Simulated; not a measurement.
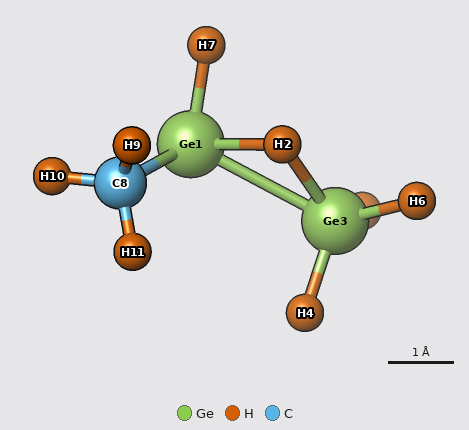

**Figure 1.** The structure as given in the input (ball-and-stick view, seen at a tilt; atoms are numbered from 1 in the order of the input). Sticks mark near contacts.

# Molecular dynamics, with input and output: CH$_{8}$Ge$_{2}$ (part 1 of 4)

System: CH$_{8}$Ge$_{2}$.
Method: RKS PBE/def2-SVP.

It belongs to a series of runs on one base structure; here: dynamics from the highest image of the converged band. Figures and captions count atoms from 1; the log counts them from 0 in places.

## Input
```yaml
crystal:
  periodic: [false, false, false]
  atoms:
    - { symbol: Ge, position_ang: [0.101684, 0.117167, -0.723937] }
    - { symbol: H, position_ang: [0.693647, -0.002708, 0.942857] }
    - { symbol: Ge, position_ang: [2.424499, 0.069283, 0.330005] }
    - { symbol: H, position_ang: [2.86547, -1.34807, -0.110809] }
    - { symbol: H, position_ang: [3.17073, 1.201361, -0.428887] }
    - { symbol: H, position_ang: [2.789897, 0.244462, 1.83945] }
    - { symbol: H, position_ang: [-0.778341, 1.202039, 0.013408] }
    - { symbol: C, position_ang: [-0.863225, -1.630381, -0.453831] }
    - { symbol: H, position_ang: [-1.446903, -1.674931, 0.483215] }
    - { symbol: H, position_ang: [-1.553209, -1.75193, -1.312477] }
    - { symbol: H, position_ang: [-0.137749, -2.466596, -0.480796] }
basis:
  gaussian: { orbitals: def2-SVP }
hamiltonian:
  xc: pbe
md:
  timestep: 0.5
  n_steps: 200
  ensemble: nve
  temperature: 300.0
  initial_velocities: maxwell_boltzmann
  seed: 8488
```

Run as:
```bash
dft run input.yaml --threads 4 --pin off --max-ram 5120MiB --backend cpu --events-out ev --progress --plain --runs-dir out
```

## Output
```
Engine: dft, x86_64-unknown-linux-gnu
Functional definition: PBE
  parameter kappa = 0.804
  parameter beta = 0.06672455060314922
  exchange = pbe_x(kappa = kappa, mu = beta*pi^2/3)
  correlation = pbe_c(beta = beta)
1324 factors; their error is unknown
mean field evaluation 1: about -114160.4569 eV, gradient 5.8e1 eV
mean field evaluation 2: about -114143.7064 eV, gradient 8.9e1 eV
mean field evaluation 4: about -114167.7740 eV, gradient 9.2e0 eV
mean field evaluation 8: about -114168.0920 eV, gradient 1.6e-1 eV
mean field evaluation 16: about -114168.0148 eV, gradient 3.5e-4 eV
mean field -114168.01476966 eV, -4195.5971569253 hartree, gradient 2.0e-5 eV, S^2 0.000000; 0 other end points of the search recorded, 0 dependent functions left out
the calculation of the forces begins
reference -114168.01480919 eV, -4195.5971583780 hartree; 39, 39 occupied and 79, 79 virtual orbitals, 1324 factors
md step     0: t =     0.00 fs  T =   300.0 K  F+E_penalty+E_count = -114168.01476966 eV  E_kin = 0.349002 eV  conserved = -114167.66576767 eV  (28 SCF iters)
these checks for a lower state are left out or cut short: starts, cluster_reference, orbital_swaps, neighbouring_geometries, increment
1324 factors; their error is unknown
mean field -114168.00696304 eV, -4195.5968700373 hartree, gradient 1.7e-5 eV, S^2 0.000000; 0 other end points of the search recorded, 0 dependent functions left out
the calculation of the forces begins
reference -114168.00700262 eV, -4195.5968714917 hartree; 39, 39 occupied and 79, 79 virtual orbitals, 1324 factors
md step     1: t =     0.50 fs  T =   293.5 K  F+E_penalty+E_count = -114168.00696304 eV  E_kin = 0.341408 eV  conserved = -114167.66555483 eV  (30 SCF iters)
[... from here on the SCF iterations and repeated set-up lines of each step are left out, up to the last step ...]
md step     2: t =     1.00 fs  T =   275.8 K  F+E_penalty+E_count = -114167.98603235 eV  E_kin = 0.320835 eV  conserved = -114167.66519756 eV  (30 SCF iters)
md step     3: t =     1.50 fs  T =   251.4 K  F+E_penalty+E_count = -114167.95730021 eV  E_kin = 0.292490 eV  conserved = -114167.66481061 eV  (30 SCF iters)
md step     4: t =     2.00 fs  T =   225.4 K  F+E_penalty+E_count = -114167.92673117 eV  E_kin = 0.262257 eV  conserved = -114167.66447413 eV  (30 SCF iters)
md step     5: t =     2.50 fs  T =   202.3 K  F+E_penalty+E_count = -114167.89960180 eV  E_kin = 0.235365 eV  conserved = -114167.66423637 eV  (30 SCF iters)
md step     6: t =     3.00 fs  T =   185.3 K  F+E_penalty+E_count = -114167.87967848 eV  E_kin = 0.215558 eV  conserved = -114167.66412039 eV  (30 SCF iters)
md step     7: t =     3.50 fs  T =   175.9 K  F+E_penalty+E_count = -114167.86880637 eV  E_kin = 0.204673 eV  conserved = -114167.66413332 eV  (30 SCF iters)
md step     8: t =     4.00 fs  T =   174.1 K  F+E_penalty+E_count = -114167.86677969 eV  E_kin = 0.202510 eV  conserved = -114167.66427007 eV  (30 SCF iters)
md step     9: t =     4.50 fs  T =   177.9 K  F+E_penalty+E_count = -114167.87143189 eV  E_kin = 0.206919 eV  conserved = -114167.66451295 eV  (30 SCF iters)
md step    10: t =     5.00 fs  T =   184.1 K  F+E_penalty+E_count = -114167.87896624 eV  E_kin = 0.214143 eV  conserved = -114167.66482289 eV  (30 SCF iters)
md step    11: t =     5.50 fs  T =   188.7 K  F+E_penalty+E_count = -114167.88463721 eV  E_kin = 0.219507 eV  conserved = -114167.66513001 eV  (30 SCF iters)
md step    12: t =     6.00 fs  T =   187.9 K  F+E_penalty+E_count = -114167.88390402 eV  E_kin = 0.218572 eV  conserved = -114167.66533227 eV  (31 SCF iters)
md step    13: t =     6.50 fs  T =   179.4 K  F+E_penalty+E_count = -114167.87403203 eV  E_kin = 0.208713 eV  conserved = -114167.66531948 eV  (30 SCF iters)
md step    14: t =     7.00 fs  T =   163.9 K  F+E_penalty+E_count = -114167.85572328 eV  E_kin = 0.190690 eV  conserved = -114167.66503369 eV  (31 SCF iters)
md step    15: t =     7.50 fs  T =   145.5 K  F+E_penalty+E_count = -114167.83383478 eV  E_kin = 0.169285 eV  conserved = -114167.66454976 eV  (30 SCF iters)
md step    16: t =     8.00 fs  T =   130.7 K  F+E_penalty+E_count = -114167.81608140 eV  E_kin = 0.151990 eV  conserved = -114167.66409097 eV  (30 SCF iters)
md step    17: t =     8.50 fs  T =   125.2 K  F+E_penalty+E_count = -114167.80957273 eV  E_kin = 0.145647 eV  conserved = -114167.66392604 eV  (29 SCF iters)
md step    18: t =     9.00 fs  T =   131.2 K  F+E_penalty+E_count = -114167.81683611 eV  E_kin = 0.152664 eV  conserved = -114167.66417205 eV  (29 SCF iters)
md step    19: t =     9.50 fs  T =   145.6 K  F+E_penalty+E_count = -114167.83409763 eV  E_kin = 0.169399 eV  conserved = -114167.66469851 eV  (29 SCF iters)
md step    20: t =    10.00 fs  T =   161.6 K  F+E_penalty+E_count = -114167.85320612 eV  E_kin = 0.187980 eV  conserved = -114167.66522617 eV  (29 SCF iters)
md step    21: t =    10.50 fs  T =   172.2 K  F+E_penalty+E_count = -114167.86579636 eV  E_kin = 0.200275 eV  conserved = -114167.66552161 eV  (29 SCF iters)
md step    22: t =    11.00 fs  T =   173.1 K  F+E_penalty+E_count = -114167.86688464 eV  E_kin = 0.201373 eV  conserved = -114167.66551132 eV  (29 SCF iters)
md step    23: t =    11.50 fs  T =   164.1 K  F+E_penalty+E_count = -114167.85615184 eV  E_kin = 0.190889 eV  conserved = -114167.66526235 eV  (29 SCF iters)
md step    24: t =    12.00 fs  T =   148.0 K  F+E_penalty+E_count = -114167.83706865 eV  E_kin = 0.172167 eV  conserved = -114167.66490190 eV  (30 SCF iters)
md step    25: t =    12.50 fs  T =   129.3 K  F+E_penalty+E_count = -114167.81500974 eV  E_kin = 0.150461 eV  conserved = -114167.66454831 eV  (30 SCF iters)
md step    26: t =    13.00 fs  T =   112.7 K  F+E_penalty+E_count = -114167.79540587 eV  E_kin = 0.131125 eV  conserved = -114167.66428080 eV  (30 SCF iters)
md step    27: t =    13.50 fs  T =   101.7 K  F+E_penalty+E_count = -114167.78244574 eV  E_kin = 0.118307 eV  conserved = -114167.66413824 eV  (30 SCF iters)
md step    28: t =    14.00 fs  T =    98.2 K  F+E_penalty+E_count = -114167.77839727 eV  E_kin = 0.114268 eV  conserved = -114167.66412944 eV  (30 SCF iters)
md step    29: t =    14.50 fs  T =   102.4 K  F+E_penalty+E_count = -114167.78341460 eV  E_kin = 0.119169 eV  conserved = -114167.66424584 eV  (31 SCF iters)
md step    30: t =    15.00 fs  T =   112.8 K  F+E_penalty+E_count = -114167.79565903 eV  E_kin = 0.131192 eV  conserved = -114167.66446736 eV  (29 SCF iters)
md step    31: t =    15.50 fs  T =   126.2 K  F+E_penalty+E_count = -114167.81163287 eV  E_kin = 0.146870 eV  conserved = -114167.66476271 eV  (29 SCF iters)
md step    32: t =    16.00 fs  T =   138.9 K  F+E_penalty+E_count = -114167.82672364 eV  E_kin = 0.161642 eV  conserved = -114167.66508214 eV  (30 SCF iters)
md step    33: t =    16.50 fs  T =   146.7 K  F+E_penalty+E_count = -114167.83605226 eV  E_kin = 0.170703 eV  conserved = -114167.66534947 eV  (30 SCF iters)
md step    34: t =    17.00 fs  T =   146.4 K  F+E_penalty+E_count = -114167.83571848 eV  E_kin = 0.170255 eV  conserved = -114167.66546363 eV  (30 SCF iters)
md step    35: t =    17.50 fs  T =   136.7 K  F+E_penalty+E_count = -114167.82435343 eV  E_kin = 0.159021 eV  conserved = -114167.66533275 eV  (29 SCF iters)
md step    36: t =    18.00 fs  T =   119.9 K  F+E_penalty+E_count = -114167.80444401 eV  E_kin = 0.139505 eV  conserved = -114167.66493857 eV  (29 SCF iters)
md step    37: t =    18.50 fs  T =   101.5 K  F+E_penalty+E_count = -114167.78244786 eV  E_kin = 0.118046 eV  conserved = -114167.66440146 eV  (29 SCF iters)
md step    38: t =    19.00 fs  T =    88.4 K  F+E_penalty+E_count = -114167.76681633 eV  E_kin = 0.102847 eV  conserved = -114167.66396969 eV  (29 SCF iters)
md step    39: t =    19.50 fs  T =    86.3 K  F+E_penalty+E_count = -114167.76422913 eV  E_kin = 0.100352 eV  conserved = -114167.66387680 eV  (29 SCF iters)
md step    40: t =    20.00 fs  T =    96.2 K  F+E_penalty+E_count = -114167.77610912 eV  E_kin = 0.111934 eV  conserved = -114167.66417477 eV  (29 SCF iters)
md step    41: t =    20.50 fs  T =   114.5 K  F+E_penalty+E_count = -114167.79787954 eV  E_kin = 0.133193 eV  conserved = -114167.66468606 eV  (30 SCF iters)
md step    42: t =    21.00 fs  T =   134.5 K  F+E_penalty+E_count = -114167.82158195 eV  E_kin = 0.156440 eV  conserved = -114167.66514209 eV  (29 SCF iters)
md step    43: t =    21.50 fs  T =   150.0 K  F+E_penalty+E_count = -114167.83990419 eV  E_kin = 0.174544 eV  conserved = -114167.66536032 eV  (29 SCF iters)
md step    44: t =    22.00 fs  T =   157.9 K  F+E_penalty+E_count = -114167.84903451 eV  E_kin = 0.183719 eV  conserved = -114167.66531582 eV  (29 SCF iters)
md step    45: t =    22.50 fs  T =   158.3 K  F+E_penalty+E_count = -114167.84920041 eV  E_kin = 0.184104 eV  conserved = -114167.66509691 eV  (29 SCF iters)
md step    46: t =    23.00 fs  T =   153.5 K  F+E_penalty+E_count = -114167.84344864 eV  E_kin = 0.178627 eV  conserved = -114167.66482212 eV  (29 SCF iters)
md step    47: t =    23.50 fs  T =   147.2 K  F+E_penalty+E_count = -114167.83586464 eV  E_kin = 0.171281 eV  conserved = -114167.66458318 eV  (29 SCF iters)
md step    48: t =    24.00 fs  T =   142.4 K  F+E_penalty+E_count = -114167.83012328 eV  E_kin = 0.165696 eV  conserved = -114167.66442696 eV  (30 SCF iters)
md step    49: t =    24.50 fs  T =   141.3 K  F+E_penalty+E_count = -114167.82868911 eV  E_kin = 0.164326 eV  conserved = -114167.66436349 eV  (30 SCF iters)
md step    50: t =    25.00 fs  T =   144.6 K  F+E_penalty+E_count = -114167.83258093 eV  E_kin = 0.168194 eV  conserved = -114167.66438732 eV  (30 SCF iters)
md step    51: t =    25.50 fs  T =   152.1 K  F+E_penalty+E_count = -114167.84144258 eV  E_kin = 0.176958 eV  conserved = -114167.66448426 eV  (30 SCF iters)
md step    52: t =    26.00 fs  T =   162.5 K  F+E_penalty+E_count = -114167.85373903 eV  E_kin = 0.189097 eV  conserved = -114167.66464212 eV  (30 SCF iters)
md step    53: t =    26.50 fs  T =   173.8 K  F+E_penalty+E_count = -114167.86697948 eV  E_kin = 0.202136 eV  conserved = -114167.66484344 eV  (29 SCF iters)
md step    54: t =    27.00 fs  T =   183.1 K  F+E_penalty+E_count = -114167.87804265 eV  E_kin = 0.212987 eV  conserved = -114167.66505522 eV  (30 SCF iters)
md step    55: t =    27.50 fs  T =   187.9 K  F+E_penalty+E_count = -114167.88375219 eV  E_kin = 0.218533 eV  conserved = -114167.66521873 eV  (30 SCF iters)
md step    56: t =    28.00 fs  T =   186.2 K  F+E_penalty+E_count = -114167.88182712 eV  E_kin = 0.216574 eV  conserved = -114167.66525334 eV  (30 SCF iters)
md step    57: t =    28.50 fs  T =   178.0 K  F+E_penalty+E_count = -114167.87211090 eV  E_kin = 0.207024 eV  conserved = -114167.66508718 eV  (29 SCF iters)
md step    58: t =    29.00 fs  T =   165.8 K  F+E_penalty+E_count = -114167.85757695 eV  E_kin = 0.192860 eV  conserved = -114167.66471714 eV  (29 SCF iters)
md step    59: t =    29.50 fs  T =   154.7 K  F+E_penalty+E_count = -114167.84423120 eV  E_kin = 0.179970 eV  conserved = -114167.66426125 eV  (29 SCF iters)
md step    60: t =    30.00 fs  T =   150.7 K  F+E_penalty+E_count = -114167.83921388 eV  E_kin = 0.175278 eV  conserved = -114167.66393611 eV  (28 SCF iters)
md step    61: t =    30.50 fs  T =   157.8 K  F+E_penalty+E_count = -114167.84751815 eV  E_kin = 0.183585 eV  conserved = -114167.66393318 eV  (29 SCF iters)
md step    62: t =    31.00 fs  T =   176.1 K  F+E_penalty+E_count = -114167.86917654 eV  E_kin = 0.204904 eV  conserved = -114167.66427265 eV  (29 SCF iters)
md step    63: t =    31.50 fs  T =   201.3 K  F+E_penalty+E_count = -114167.89898486 eV  E_kin = 0.234206 eV  conserved = -114167.66477877 eV  (29 SCF iters)
md step    64: t =    32.00 fs  T =   226.8 K  F+E_penalty+E_count = -114167.92909909 eV  E_kin = 0.263892 eV  conserved = -114167.66520712 eV  (29 SCF iters)
md step    65: t =    32.50 fs  T =   247.0 K  F+E_penalty+E_count = -114167.95270219 eV  E_kin = 0.287303 eV  conserved = -114167.66539926 eV  (29 SCF iters)
md step    66: t =    33.00 fs  T =   258.9 K  F+E_penalty+E_count = -114167.96648414 eV  E_kin = 0.301143 eV  conserved = -114167.66534086 eV  (28 SCF iters)
md step    67: t =    33.50 fs  T =   262.9 K  F+E_penalty+E_count = -114167.97098646 eV  E_kin = 0.305866 eV  conserved = -114167.66512060 eV  (28 SCF iters)
md step    68: t =    34.00 fs  T =   261.7 K  F+E_penalty+E_count = -114167.96935256 eV  E_kin = 0.304499 eV  conserved = -114167.66485366 eV  (29 SCF iters)
md step    69: t =    34.50 fs  T =   258.7 K  F+E_penalty+E_count = -114167.96560235 eV  E_kin = 0.300977 eV  conserved = -114167.66462502 eV  (29 SCF iters)
md step    70: t =    35.00 fs  T =   256.9 K  F+E_penalty+E_count = -114167.96328352 eV  E_kin = 0.298809 eV  conserved = -114167.66447450 eV  (29 SCF iters)
md step    71: t =    35.50 fs  T =   258.2 K  F+E_penalty+E_count = -114167.96478809 eV  E_kin = 0.300380 eV  conserved = -114167.66440785 eV  (29 SCF iters)
md step    72: t =    36.00 fs  T =   263.7 K  F+E_penalty+E_count = -114167.97120832 eV  E_kin = 0.306794 eV  conserved = -114167.66441455 eV  (30 SCF iters)
md step    73: t =    36.50 fs  T =   273.3 K  F+E_penalty+E_count = -114167.98245974 eV  E_kin = 0.317974 eV  conserved = -114167.66448599 eV  (30 SCF iters)
md step    74: t =    37.00 fs  T =   286.1 K  F+E_penalty+E_count = -114167.99743653 eV  E_kin = 0.332824 eV  conserved = -114167.66461226 eV  (30 SCF iters)
md step    75: t =    37.50 fs  T =   300.3 K  F+E_penalty+E_count = -114168.01416941 eV  E_kin = 0.349387 eV  conserved = -114167.66478267 eV  (30 SCF iters)
md step    76: t =    38.00 fs  T =   313.8 K  F+E_penalty+E_count = -114168.03006561 eV  E_kin = 0.365099 eV  conserved = -114167.66496635 eV  (30 SCF iters)
md step    77: t =    38.50 fs  T =   324.4 K  F+E_penalty+E_count = -114168.04243841 eV  E_kin = 0.377333 eV  conserved = -114167.66510559 eV  (30 SCF iters)
md step    78: t =    39.00 fs  T =   330.3 K  F+E_penalty+E_count = -114168.04942213 eV  E_kin = 0.384298 eV  conserved = -114167.66512462 eV  (29 SCF iters)
md step    79: t =    39.50 fs  T =   331.9 K  F+E_penalty+E_count = -114168.05110551 eV  E_kin = 0.386139 eV  conserved = -114167.66496622 eV  (30 SCF iters)
md step    80: t =    40.00 fs  T =   331.5 K  F+E_penalty+E_count = -114168.05030370 eV  E_kin = 0.385655 eV  conserved = -114167.66464888 eV  (30 SCF iters)
md step    81: t =    40.50 fs  T =   333.4 K  F+E_penalty+E_count = -114168.05214004 eV  E_kin = 0.387839 eV  conserved = -114167.66430120 eV  (30 SCF iters)
md step    82: t =    41.00 fs  T =   342.0 K  F+E_penalty+E_count = -114168.06201580 eV  E_kin = 0.397898 eV  conserved = -114167.66411751 eV  (30 SCF iters)
md step    83: t =    41.50 fs  T =   359.7 K  F+E_penalty+E_count = -114168.08272613 eV  E_kin = 0.418502 eV  conserved = -114167.66422424 eV  (30 SCF iters)
md step    84: t =    42.00 fs  T =   385.1 K  F+E_penalty+E_count = -114168.11261709 eV  E_kin = 0.448043 eV  conserved = -114167.66457412 eV  (30 SCF iters)
md step    85: t =    42.50 fs  T =   413.8 K  F+E_penalty+E_count = -114168.14630639 eV  E_kin = 0.481335 eV  conserved = -114167.66497143 eV  (30 SCF iters)
md step    86: t =    43.00 fs  T =   440.5 K  F+E_penalty+E_count = -114168.17760316 eV  E_kin = 0.512395 eV  conserved = -114167.66520796 eV  (29 SCF iters)
md step    87: t =    43.50 fs  T =   462.0 K  F+E_penalty+E_count = -114168.20262725 eV  E_kin = 0.537432 eV  conserved = -114167.66519516 eV  (29 SCF iters)
md step    88: t =    44.00 fs  T =   478.2 K  F+E_penalty+E_count = -114168.22123910 eV  E_kin = 0.556256 eV  conserved = -114167.66498285 eV  (29 SCF iters)
md step    89: t =    44.50 fs  T =   491.4 K  F+E_penalty+E_count = -114168.23639929 eV  E_kin = 0.571705 eV  conserved = -114167.66469435 eV  (29 SCF iters)
md step    90: t =    45.00 fs  T =   505.4 K  F+E_penalty+E_count = -114168.25236223 eV  E_kin = 0.587917 eV  conserved = -114167.66444517 eV  (29 SCF iters)
md step    91: t =    45.50 fs  T =   523.2 K  F+E_penalty+E_count = -114168.27291439 eV  E_kin = 0.608619 eV  conserved = -114167.66429587 eV  (29 SCF iters)
md step    92: t =    46.00 fs  T =   546.8 K  F+E_penalty+E_count = -114168.30039061 eV  E_kin = 0.636139 eV  conserved = -114167.66425173 eV  (29 SCF iters)
md step    93: t =    46.50 fs  T =   577.0 K  F+E_penalty+E_count = -114168.33552913 eV  E_kin = 0.671242 eV  conserved = -114167.66428759 eV  (29 SCF iters)
md step    94: t =    47.00 fs  T =   613.3 K  F+E_penalty+E_count = -114168.37781239 eV  E_kin = 0.713436 eV  conserved = -114167.66437616 eV  (28 SCF iters)
md step    95: t =    47.50 fs  T =   654.5 K  F+E_penalty+E_count = -114168.42587953 eV  E_kin = 0.761377 eV  conserved = -114167.66450212 eV  (28 SCF iters)
md step    96: t =    48.00 fs  T =   699.0 K  F+E_penalty+E_count = -114168.47778810 eV  E_kin = 0.813128 eV  conserved = -114167.66466048 eV  (28 SCF iters)
md step    97: t =    48.50 fs  T =   744.7 K  F+E_penalty+E_count = -114168.53113816 eV  E_kin = 0.866295 eV  conserved = -114167.66484285 eV  (28 SCF iters)
md step    98: t =    49.00 fs  T =   789.3 K  F+E_penalty+E_count = -114168.58323485 eV  E_kin = 0.918208 eV  conserved = -114167.66502678 eV  (29 SCF iters)
md step    99: t =    49.50 fs  T =   830.6 K  F+E_penalty+E_count = -114168.63147136 eV  E_kin = 0.966303 eV  conserved = -114167.66516796 eV  (28 SCF iters)
md step   100: t =    50.00 fs  T =   867.2 K  F+E_penalty+E_count = -114168.67401511 eV  E_kin = 1.008805 eV  conserved = -114167.66521018 eV  (28 SCF iters)
md step   101: t =    50.50 fs  T =   898.7 K  F+E_penalty+E_count = -114168.71063203 eV  E_kin = 1.045517 eV  conserved = -114167.66511472 eV  (28 SCF iters)
md step   102: t =    51.00 fs  T =   926.9 K  F+E_penalty+E_count = -114168.74319990 eV  E_kin = 1.078299 eV  conserved = -114167.66490058 eV  (27 SCF iters)
md step   103: t =    51.50 fs  T =   954.7 K  F+E_penalty+E_count = -114168.77534170 eV  E_kin = 1.110680 eV  conserved = -114167.66466193 eV  (28 SCF iters)
md step   104: t =    52.00 fs  T =   985.5 K  F+E_penalty+E_count = -114168.81096415 eV  E_kin = 1.146432 eV  conserved = -114167.66453241 eV  (28 SCF iters)
md step   105: t =    52.50 fs  T =  1020.9 K  F+E_penalty+E_count = -114168.85228386 eV  E_kin = 1.187692 eV  conserved = -114167.66459214 eV  (28 SCF iters)
md step   106: t =    53.00 fs  T =  1060.6 K  F+E_penalty+E_count = -114168.89862377 eV  E_kin = 1.233814 eV  conserved = -114167.66480935 eV  (28 SCF iters)
```

Timing: the PBE/def2-SVP dynamics run behind this (11 atoms in its input) took 2 min on 4 threads of Intel Xeon 6975P-C (Granite Rapids), with a peak memory of 0.19 GiB. The host was shared, so the time is rough. The program was a development build.
